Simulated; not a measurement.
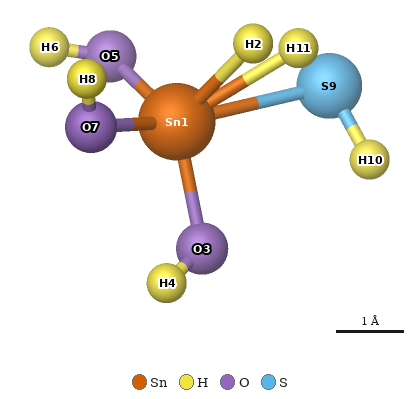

*The starting structure (ball-and-stick view, seen at a tilt; atoms are numbered from 1 in the order of the input). Sticks mark near contacts.*

Bond lengths as drawn: H–O 0.94 to 0.95 Å, H–S 1.34 Å, H–Sn 1.97 to 2.16 Å, O–Sn 1.94 to 1.97 Å and S–Sn 2.63 Å.

# Molecular dynamics, with input and output: SnH6SO3 (part 1 of 3)

The run: molecular dynamics of SnH6SO3. Method and program: RHF/def2-SVP.

It belongs to a series of runs on one base structure; here: dynamics from the highest image of the converged band. Figures and captions count atoms from 1; the log counts them from 0 in places.

What the program printed
```
Engine: dft, aarch64-unknown-linux-gnu
Functional definition: HF
  exchange = exact_x
  correlation = 0
1294 factors; integrals over basis functions are off by at most 3.2e-4 eV
mean field evaluation 1: about -22812.6802 eV, gradient 5.7e1 eV
mean field evaluation 2: about -22812.6886 eV, gradient 5.7e1 eV
mean field evaluation 4: about -22819.0206 eV, gradient 3.0e0 eV
mean field evaluation 8: about -22819.0611 eV, gradient 5.7e-4 eV
mean field -22819.06113681 eV, -838.5850294626 hartree, gradient 2.1e-5 eV, S^2 0.000000; 0 other end points of the search recorded, 0 dependent functions left out
the calculation of the forces begins
reference -22819.06113681 eV, -838.5850294626 hartree; 34, 34 occupied and 82, 82 virtual orbitals, 1294 factors
md step     0: t =     0.00 fs  T =   100.0 K  F+E_penalty+E_count = -22819.06113681 eV  E_kin = 0.116334 eV  conserved = -22818.94480281 eV  (31 SCF iters)
these checks for a lower state are left out or cut short: starts, cluster_reference, orbital_swaps, neighbouring_geometries, increment
1294 factors; integrals over basis functions are off by at most 3.2e-4 eV
mean field evaluation 16: about -22819.0577 eV, gradient 5.9e-5 eV
mean field -22819.05773692 eV, -838.5849045190 hartree, gradient 5.9e-5 eV, S^2 0.000000; 0 other end points of the search recorded, 0 dependent functions left out
the calculation of the forces begins
reference -22819.05773692 eV, -838.5849045190 hartree; 34, 34 occupied and 82, 82 virtual orbitals, 1294 factors
md step     1: t =     0.50 fs  T =    97.2 K  F+E_penalty+E_count = -22819.05773692 eV  E_kin = 0.113049 eV  conserved = -22818.94468789 eV  (27 SCF iters)
[... from here on the SCF iterations and repeated set-up lines of each step are left out, up to the last step ...]
md step     2: t =     1.00 fs  T =    90.3 K  F+E_penalty+E_count = -22819.04948510 eV  E_kin = 0.105078 eV  conserved = -22818.94440754 eV  (26 SCF iters)
md step     3: t =     1.50 fs  T =    83.0 K  F+E_penalty+E_count = -22819.04067885 eV  E_kin = 0.096558 eV  conserved = -22818.94412043 eV  (27 SCF iters)
md step     4: t =     2.00 fs  T =    78.8 K  F+E_penalty+E_count = -22819.03571301 eV  E_kin = 0.091721 eV  conserved = -22818.94399182 eV  (27 SCF iters)
md step     5: t =     2.50 fs  T =    79.5 K  F+E_penalty+E_count = -22819.03656943 eV  E_kin = 0.092486 eV  conserved = -22818.94408345 eV  (27 SCF iters)
md step     6: t =     3.00 fs  T =    83.9 K  F+E_penalty+E_count = -22819.04187621 eV  E_kin = 0.097561 eV  conserved = -22818.94431487 eV  (26 SCF iters)
md step     7: t =     3.50 fs  T =    89.0 K  F+E_penalty+E_count = -22819.04811508 eV  E_kin = 0.103589 eV  conserved = -22818.94452658 eV  (27 SCF iters)
md step     8: t =     4.00 fs  T =    92.4 K  F+E_penalty+E_count = -22819.05204994 eV  E_kin = 0.107465 eV  conserved = -22818.94458504 eV  (27 SCF iters)
md step     9: t =     4.50 fs  T =    93.1 K  F+E_penalty+E_count = -22819.05279841 eV  E_kin = 0.108347 eV  conserved = -22818.94445160 eV  (27 SCF iters)
md step    10: t =     5.00 fs  T =    93.1 K  F+E_penalty+E_count = -22819.05245406 eV  E_kin = 0.108262 eV  conserved = -22818.94419190 eV  (26 SCF iters)
md step    11: t =     5.50 fs  T =    95.5 K  F+E_penalty+E_count = -22819.05508071 eV  E_kin = 0.111143 eV  conserved = -22818.94393788 eV  (26 SCF iters)
md step    12: t =     6.00 fs  T =   103.9 K  F+E_penalty+E_count = -22819.06467772 eV  E_kin = 0.120859 eV  conserved = -22818.94381889 eV  (27 SCF iters)
md step    13: t =     6.50 fs  T =   119.7 K  F+E_penalty+E_count = -22819.08320047 eV  E_kin = 0.139308 eV  conserved = -22818.94389264 eV  (27 SCF iters)
md step    14: t =     7.00 fs  T =   142.3 K  F+E_penalty+E_count = -22819.10971118 eV  E_kin = 0.165595 eV  conserved = -22818.94411592 eV  (27 SCF iters)
md step    15: t =     7.50 fs  T =   169.1 K  F+E_penalty+E_count = -22819.14109220 eV  E_kin = 0.196714 eV  conserved = -22818.94437837 eV  (27 SCF iters)
md step    16: t =     8.00 fs  T =   197.1 K  F+E_penalty+E_count = -22819.17381446 eV  E_kin = 0.229247 eV  conserved = -22818.94456781 eV  (27 SCF iters)
md step    17: t =     8.50 fs  T =   224.5 K  F+E_penalty+E_count = -22819.20574535 eV  E_kin = 0.261127 eV  conserved = -22818.94461793 eV  (26 SCF iters)
md step    18: t =     9.00 fs  T =   251.6 K  F+E_penalty+E_count = -22819.23721442 eV  E_kin = 0.292702 eV  conserved = -22818.94451202 eV  (27 SCF iters)
md step    19: t =     9.50 fs  T =   281.0 K  F+E_penalty+E_count = -22819.27119809 eV  E_kin = 0.326933 eV  conserved = -22818.94426520 eV  (27 SCF iters)
md step    20: t =    10.00 fs  T =   317.1 K  F+E_penalty+E_count = -22819.31281703 eV  E_kin = 0.368870 eV  conserved = -22818.94394748 eV  (29 SCF iters)
md step    21: t =    10.50 fs  T =   364.5 K  F+E_penalty+E_count = -22819.36783639 eV  E_kin = 0.424079 eV  conserved = -22818.94375783 eV  (29 SCF iters)
md step    22: t =    11.00 fs  T =   425.9 K  F+E_penalty+E_count = -22819.43941155 eV  E_kin = 0.495447 eV  conserved = -22818.94396491 eV  (32 SCF iters)
md step    23: t =    11.50 fs  T =   498.3 K  F+E_penalty+E_count = -22819.52426328 eV  E_kin = 0.579655 eV  conserved = -22818.94460830 eV  (29 SCF iters)
md step    24: t =    12.00 fs  T =   573.5 K  F+E_penalty+E_count = -22819.61246565 eV  E_kin = 0.667147 eV  conserved = -22818.94531830 eV  (29 SCF iters)
md step    25: t =    12.50 fs  T =   642.5 K  F+E_penalty+E_count = -22819.69303095 eV  E_kin = 0.747407 eV  conserved = -22818.94562403 eV  (29 SCF iters)
md step    26: t =    13.00 fs  T =   701.0 K  F+E_penalty+E_count = -22819.76091577 eV  E_kin = 0.815534 eV  conserved = -22818.94538148 eV  (29 SCF iters)
md step    27: t =    13.50 fs  T =   751.7 K  F+E_penalty+E_count = -22819.81935697 eV  E_kin = 0.874531 eV  conserved = -22818.94482627 eV  (29 SCF iters)
md step    28: t =    14.00 fs  T =   801.3 K  F+E_penalty+E_count = -22819.87651346 eV  E_kin = 0.932185 eV  conserved = -22818.94432796 eV  (29 SCF iters)
md step    29: t =    14.50 fs  T =   855.9 K  F+E_penalty+E_count = -22819.93987713 eV  E_kin = 0.995726 eV  conserved = -22818.94415153 eV  (29 SCF iters)
md step    30: t =    15.00 fs  T =   917.8 K  F+E_penalty+E_count = -22820.01209600 eV  E_kin = 1.067726 eV  conserved = -22818.94437023 eV  (29 SCF iters)
md step    31: t =    15.50 fs  T =   984.1 K  F+E_penalty+E_count = -22820.08973214 eV  E_kin = 1.144840 eV  conserved = -22818.94489183 eV  (28 SCF iters)
md step    32: t =    16.00 fs  T =  1048.0 K  F+E_penalty+E_count = -22820.16469362 eV  E_kin = 1.219180 eV  conserved = -22818.94551406 eV  (29 SCF iters)
md step    33: t =    16.50 fs  T =  1101.7 K  F+E_penalty+E_count = -22820.22754524 eV  E_kin = 1.281596 eV  conserved = -22818.94594937 eV  (29 SCF iters)
md step    34: t =    17.00 fs  T =  1140.0 K  F+E_penalty+E_count = -22820.27213376 eV  E_kin = 1.326257 eV  conserved = -22818.94587680 eV  (28 SCF iters)
md step    35: t =    17.50 fs  T =  1165.0 K  F+E_penalty+E_count = -22820.30039738 eV  E_kin = 1.355237 eV  conserved = -22818.94516057 eV  (29 SCF iters)
md step    36: t =    18.00 fs  T =  1185.9 K  F+E_penalty+E_count = -22820.32384393 eV  E_kin = 1.379644 eV  conserved = -22818.94420020 eV  (28 SCF iters)
md step    37: t =    18.50 fs  T =  1214.7 K  F+E_penalty+E_count = -22820.35695636 eV  E_kin = 1.413098 eV  conserved = -22818.94385815 eV  (29 SCF iters)
md step    38: t =    19.00 fs  T =  1255.0 K  F+E_penalty+E_count = -22820.40458258 eV  E_kin = 1.460040 eV  conserved = -22818.94454265 eV  (30 SCF iters)
md step    39: t =    19.50 fs  T =  1298.6 K  F+E_penalty+E_count = -22820.45633652 eV  E_kin = 1.510743 eV  conserved = -22818.94559329 eV  (30 SCF iters)
md step    40: t =    20.00 fs  T =  1332.4 K  F+E_penalty+E_count = -22820.49610541 eV  E_kin = 1.550049 eV  conserved = -22818.94605691 eV  (30 SCF iters)
md step    41: t =    20.50 fs  T =  1349.9 K  F+E_penalty+E_count = -22820.51610566 eV  E_kin = 1.570446 eV  conserved = -22818.94565967 eV  (30 SCF iters)
md step    42: t =    21.00 fs  T =  1355.4 K  F+E_penalty+E_count = -22820.52157721 eV  E_kin = 1.576780 eV  conserved = -22818.94479675 eV  (30 SCF iters)
md step    43: t =    21.50 fs  T =  1359.2 K  F+E_penalty+E_count = -22820.52528530 eV  E_kin = 1.581257 eV  conserved = -22818.94402809 eV  (30 SCF iters)
md step    44: t =    22.00 fs  T =  1371.2 K  F+E_penalty+E_count = -22820.53893476 eV  E_kin = 1.595201 eV  conserved = -22818.94373420 eV  (32 SCF iters)
md step    45: t =    22.50 fs  T =  1395.1 K  F+E_penalty+E_count = -22820.56702364 eV  E_kin = 1.623002 eV  conserved = -22818.94402197 eV  (30 SCF iters)
md step    46: t =    23.00 fs  T =  1427.1 K  F+E_penalty+E_count = -22820.60499961 eV  E_kin = 1.660253 eV  conserved = -22818.94474678 eV  (30 SCF iters)
md step    47: t =    23.50 fs  T =  1457.9 K  F+E_penalty+E_count = -22820.64156341 eV  E_kin = 1.696001 eV  conserved = -22818.94556235 eV  (29 SCF iters)
md step    48: t =    24.00 fs  T =  1477.0 K  F+E_penalty+E_count = -22820.66429754 eV  E_kin = 1.718309 eV  conserved = -22818.94598895 eV  (29 SCF iters)
md step    49: t =    24.50 fs  T =  1479.9 K  F+E_penalty+E_count = -22820.66723339 eV  E_kin = 1.721625 eV  conserved = -22818.94560811 eV  (29 SCF iters)
md step    50: t =    25.00 fs  T =  1472.0 K  F+E_penalty+E_count = -22820.65693392 eV  E_kin = 1.712456 eV  conserved = -22818.94447772 eV  (30 SCF iters)
md step    51: t =    25.50 fs  T =  1467.7 K  F+E_penalty+E_count = -22820.65087403 eV  E_kin = 1.707452 eV  conserved = -22818.94342228 eV  (30 SCF iters)
md step    52: t =    26.00 fs  T =  1479.7 K  F+E_penalty+E_count = -22820.66483197 eV  E_kin = 1.721409 eV  conserved = -22818.94342323 eV  (31 SCF iters)
md step    53: t =    26.50 fs  T =  1508.0 K  F+E_penalty+E_count = -22820.69877325 eV  E_kin = 1.754306 eV  conserved = -22818.94446722 eV  (30 SCF iters)
md step    54: t =    27.00 fs  T =  1539.9 K  F+E_penalty+E_count = -22820.73704221 eV  E_kin = 1.791479 eV  conserved = -22818.94556276 eV  (30 SCF iters)
md step    55: t =    27.50 fs  T =  1561.7 K  F+E_penalty+E_count = -22820.76263596 eV  E_kin = 1.816737 eV  conserved = -22818.94589888 eV  (41 SCF iters)
md step    56: t =    28.00 fs  T =  1568.1 K  F+E_penalty+E_count = -22820.76962043 eV  E_kin = 1.824183 eV  conserved = -22818.94543708 eV  (41 SCF iters)
md step    57: t =    28.50 fs  T =  1564.3 K  F+E_penalty+E_count = -22820.76445456 eV  E_kin = 1.819848 eV  conserved = -22818.94460648 eV  (40 SCF iters)
md step    58: t =    29.00 fs  T =  1560.9 K  F+E_penalty+E_count = -22820.75972307 eV  E_kin = 1.815835 eV  conserved = -22818.94388809 eV  (41 SCF iters)
md step    59: t =    29.50 fs  T =  1567.0 K  F+E_penalty+E_count = -22820.76653863 eV  E_kin = 1.822919 eV  conserved = -22818.94361936 eV  (41 SCF iters)
md step    60: t =    30.00 fs  T =  1586.1 K  F+E_penalty+E_count = -22820.78904626 eV  E_kin = 1.845116 eV  conserved = -22818.94392987 eV  (41 SCF iters)
md step    61: t =    30.50 fs  T =  1614.1 K  F+E_penalty+E_count = -22820.82237965 eV  E_kin = 1.877690 eV  conserved = -22818.94468942 eV  (41 SCF iters)
md step    62: t =    31.00 fs  T =  1641.2 K  F+E_penalty+E_count = -22820.85482226 eV  E_kin = 1.909311 eV  conserved = -22818.94551123 eV  (41 SCF iters)
md step    63: t =    31.50 fs  T =  1657.5 K  F+E_penalty+E_count = -22820.87412362 eV  E_kin = 1.928290 eV  conserved = -22818.94583379 eV  (41 SCF iters)
md step    64: t =    32.00 fs  T =  1659.7 K  F+E_penalty+E_count = -22820.87607016 eV  E_kin = 1.930791 eV  conserved = -22818.94527932 eV  (41 SCF iters)
md step    65: t =    32.50 fs  T =  1655.2 K  F+E_penalty+E_count = -22820.86969212 eV  E_kin = 1.925536 eV  conserved = -22818.94415590 eV  (41 SCF iters)
md step    66: t =    33.00 fs  T =  1657.8 K  F+E_penalty+E_count = -22820.87204637 eV  E_kin = 1.928595 eV  conserved = -22818.94345127 eV  (41 SCF iters)
md step    67: t =    33.50 fs  T =  1676.1 K  F+E_penalty+E_count = -22820.89367140 eV  E_kin = 1.949843 eV  conserved = -22818.94382884 eV  (41 SCF iters)
md step    68: t =    34.00 fs  T =  1705.6 K  F+E_penalty+E_count = -22820.92906246 eV  E_kin = 1.984216 eV  conserved = -22818.94484632 eV  (41 SCF iters)
md step    69: t =    34.50 fs  T =  1734.0 K  F+E_penalty+E_count = -22820.96279926 eV  E_kin = 2.017199 eV  conserved = -22818.94560073 eV  (40 SCF iters)
md step    70: t =    35.00 fs  T =  1751.1 K  F+E_penalty+E_count = -22820.98280314 eV  E_kin = 2.037133 eV  conserved = -22818.94566985 eV  (41 SCF iters)
md step    71: t =    35.50 fs  T =  1755.4 K  F+E_penalty+E_count = -22820.98728885 eV  E_kin = 2.042097 eV  conserved = -22818.94519153 eV  (40 SCF iters)
md step    72: t =    36.00 fs  T =  1752.5 K  F+E_penalty+E_count = -22820.98321849 eV  E_kin = 2.038707 eV  conserved = -22818.94451150 eV  (40 SCF iters)
md step    73: t =    36.50 fs  T =  1751.0 K  F+E_penalty+E_count = -22820.98102724 eV  E_kin = 2.037066 eV  conserved = -22818.94396147 eV  (28 SCF iters)
md step    74: t =    37.00 fs  T =  1758.3 K  F+E_penalty+E_count = -22820.98923976 eV  E_kin = 2.045445 eV  conserved = -22818.94379505 eV  (29 SCF iters)
md step    75: t =    37.50 fs  T =  1776.1 K  F+E_penalty+E_count = -22821.01037013 eV  E_kin = 2.066241 eV  conserved = -22818.94412915 eV  (28 SCF iters)
md step    76: t =    38.00 fs  T =  1800.3 K  F+E_penalty+E_count = -22821.03920362 eV  E_kin = 2.094360 eV  conserved = -22818.94484337 eV  (28 SCF iters)
md step    77: t =    38.50 fs  T =  1821.8 K  F+E_penalty+E_count = -22821.06493617 eV  E_kin = 2.119411 eV  conserved = -22818.94552487 eV  (28 SCF iters)
md step    78: t =    39.00 fs  T =  1832.7 K  F+E_penalty+E_count = -22821.07769617 eV  E_kin = 2.132062 eV  conserved = -22818.94563417 eV  (27 SCF iters)
md step    79: t =    39.50 fs  T =  1832.2 K  F+E_penalty+E_count = -22821.07650154 eV  E_kin = 2.131517 eV  conserved = -22818.94498484 eV  (27 SCF iters)
md step    80: t =    40.00 fs  T =  1828.6 K  F+E_penalty+E_count = -22821.07145486 eV  E_kin = 2.127307 eV  conserved = -22818.94414833 eV  (28 SCF iters)
md step    81: t =    40.50 fs  T =  1831.9 K  F+E_penalty+E_count = -22821.07505723 eV  E_kin = 2.131080 eV  conserved = -22818.94397689 eV  (28 SCF iters)
md step    82: t =    41.00 fs  T =  1844.2 K  F+E_penalty+E_count = -22821.09001753 eV  E_kin = 2.145461 eV  conserved = -22818.94455665 eV  (40 SCF iters)
md step    83: t =    41.50 fs  T =  1859.0 K  F+E_penalty+E_count = -22821.10785101 eV  E_kin = 2.162657 eV  conserved = -22818.94519357 eV  (40 SCF iters)
md step    84: t =    42.00 fs  T =  1868.1 K  F+E_penalty+E_count = -22821.11863398 eV  E_kin = 2.173268 eV  conserved = -22818.94536623 eV  (40 SCF iters)
md step    85: t =    42.50 fs  T =  1868.7 K  F+E_penalty+E_count = -22821.11902519 eV  E_kin = 2.173912 eV  conserved = -22818.94511317 eV  (40 SCF iters)
md step    86: t =    43.00 fs  T =  1863.3 K  F+E_penalty+E_count = -22821.11236422 eV  E_kin = 2.167663 eV  conserved = -22818.94470119 eV  (40 SCF iters)
md step    87: t =    43.50 fs  T =  1857.2 K  F+E_penalty+E_count = -22821.10484321 eV  E_kin = 2.160503 eV  conserved = -22818.94433990 eV  (41 SCF iters)
md step    88: t =    44.00 fs  T =  1854.9 K  F+E_penalty+E_count = -22821.10206994 eV  E_kin = 2.157911 eV  conserved = -22818.94415902 eV  (40 SCF iters)
md step    89: t =    44.50 fs  T =  1858.9 K  F+E_penalty+E_count = -22821.10680647 eV  E_kin = 2.162553 eV  conserved = -22818.94425314 eV  (40 SCF iters)
md step    90: t =    45.00 fs  T =  1867.8 K  F+E_penalty+E_count = -22821.11747503 eV  E_kin = 2.172829 eV  conserved = -22818.94464559 eV  (40 SCF iters)
md step    91: t =    45.50 fs  T =  1876.4 K  F+E_penalty+E_count = -22821.12802835 eV  E_kin = 2.182852 eV  conserved = -22818.94517601 eV  (40 SCF iters)
md step    92: t =    46.00 fs  T =  1878.4 K  F+E_penalty+E_count = -22821.13070647 eV  E_kin = 2.185245 eV  conserved = -22818.94546175 eV  (40 SCF iters)
md step    93: t =    46.50 fs  T =  1871.1 K  F+E_penalty+E_count = -22821.12185545 eV  E_kin = 2.176701 eV  conserved = -22818.94515447 eV  (39 SCF iters)
md step    94: t =    47.00 fs  T =  1858.6 K  F+E_penalty+E_count = -22821.10666264 eV  E_kin = 2.162225 eV  conserved = -22818.94443785 eV  (39 SCF iters)
md step    95: t =    47.50 fs  T =  1849.7 K  F+E_penalty+E_count = -22821.09590384 eV  E_kin = 2.151835 eV  conserved = -22818.94406847 eV  (39 SCF iters)
md step    96: t =    48.00 fs  T =  1848.6 K  F+E_penalty+E_count = -22821.09502971 eV  E_kin = 2.150557 eV  conserved = -22818.94447292 eV  (40 SCF iters)
md step    97: t =    48.50 fs  T =  1850.8 K  F+E_penalty+E_count = -22821.09823396 eV  E_kin = 2.153099 eV  conserved = -22818.94513518 eV  (40 SCF iters)
md step    98: t =    49.00 fs  T =  1848.4 K  F+E_penalty+E_count = -22821.09561602 eV  E_kin = 2.150277 eV  conserved = -22818.94533946 eV  (40 SCF iters)
md step    99: t =    49.50 fs  T =  1838.3 K  F+E_penalty+E_count = -22821.08355356 eV  E_kin = 2.138551 eV  conserved = -22818.94500261 eV  (40 SCF iters)
md step   100: t =    50.00 fs  T =  1824.1 K  F+E_penalty+E_count = -22821.06651365 eV  E_kin = 2.122000 eV  conserved = -22818.94451388 eV  (40 SCF iters)
md step   101: t =    50.50 fs  T =  1811.6 K  F+E_penalty+E_count = -22821.05167456 eV  E_kin = 2.107458 eV  conserved = -22818.94421630 eV  (40 SCF iters)
md step   102: t =    51.00 fs  T =  1804.7 K  F+E_penalty+E_count = -22821.04364836 eV  E_kin = 2.099443 eV  conserved = -22818.94420578 eV  (40 SCF iters)
md step   103: t =    51.50 fs  T =  1803.6 K  F+E_penalty+E_count = -22821.04267347 eV  E_kin = 2.098247 eV  conserved = -22818.94442682 eV  (40 SCF iters)
md step   104: t =    52.00 fs  T =  1805.6 K  F+E_penalty+E_count = -22821.04527326 eV  E_kin = 2.100483 eV  conserved = -22818.94479023 eV  (40 SCF iters)
md step   105: t =    52.50 fs  T =  1805.6 K  F+E_penalty+E_count = -22821.04574460 eV  E_kin = 2.100571 eV  conserved = -22818.94517399 eV  (40 SCF iters)
md step   106: t =    53.00 fs  T =  1799.1 K  F+E_penalty+E_count = -22821.03835813 eV  E_kin = 2.093006 eV  conserved = -22818.94535230 eV  (40 SCF iters)
md step   107: t =    53.50 fs  T =  1784.5 K  F+E_penalty+E_count = -22821.02099707 eV  E_kin = 2.075944 eV  conserved = -22818.94505260 eV  (27 SCF iters)
md step   108: t =    54.00 fs  T =  1766.2 K  F+E_penalty+E_count = -22820.99897466 eV  E_kin = 2.054678 eV  conserved = -22818.94429681 eV  (27 SCF iters)
md step   109: t =    54.50 fs  T =  1753.8 K  F+E_penalty+E_count = -22820.98399309 eV  E_kin = 2.040291 eV  conserved = -22818.94370227 eV  (30 SCF iters)
md step   110: t =    55.00 fs  T =  1754.3 K  F+E_penalty+E_count = -22820.98478524 eV  E_kin = 2.040820 eV  conserved = -22818.94396496 eV  (28 SCF iters)
md step   111: t =    55.50 fs  T =  1764.3 K  F+E_penalty+E_count = -22820.99736863 eV  E_kin = 2.052477 eV  conserved = -22818.94489117 eV  (27 SCF iters)
md step   112: t =    56.00 fs  T =  1772.8 K  F+E_penalty+E_count = -22821.00793755 eV  E_kin = 2.062375 eV  conserved = -22818.94556254 eV  (27 SCF iters)
md step   113: t =    56.50 fs  T =  1771.3 K  F+E_penalty+E_count = -22821.00603826 eV  E_kin = 2.060601 eV  conserved = -22818.94543731 eV  (27 SCF iters)
md step   114: t =    57.00 fs  T =  1760.6 K  F+E_penalty+E_count = -22820.99289146 eV  E_kin = 2.048138 eV  conserved = -22818.94475309 eV  (27 SCF iters)
```

Cost: the run behind this (11 atoms in its input) needed 7 min (wall time) on 2 threads of Arm Neoverse V2, with a peak memory of 0.28 GiB. Launch command: `dft run input.yaml --threads 2 --pin off --max-ram 3072MiB --backend cpu --events-out ev --progress --plain --runs-dir out`. The host was shared, so the time is rough. The program was a development build.
